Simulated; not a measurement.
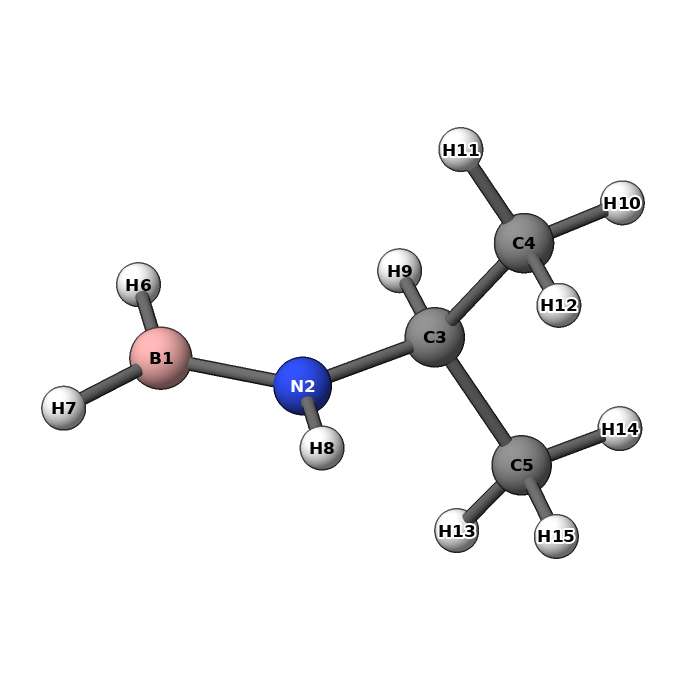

The questions are on Mulliken charges. The computed structure is the end point of a PBE-D4/def2-SVP optimisation. No frequency run is at hand to confirm it as a minimum. Method: RKS PBE-D4/def2-SVP.

Give the Mulliken charges atom by atom.

| atom | value (e) |
| --- | --- |
| B1 | −0.14 |
| N2 | −0.05 |
| C3 | −0.04 |
| C4 | −0.01 |
| C5 | −0.01 |
| H6 | −0.04 |
| H7 | −0.03 |
| H8 | 0.12 |
| H9 | 0.03 |
| H10 | 0.03 |
| H11 | 0.04 |
| H12 | 0.02 |
| H13 | 0.04 |
| H14 | 0.03 |
| H15 | 0.02 |

Mulliken values depend strongly on the basis set and can even reverse the polarity of a bond.

The run behind this (15 atoms in its input) took 12 s on 4 threads of Arm Neoverse V2. The host was shared with other jobs. The program was a development build.
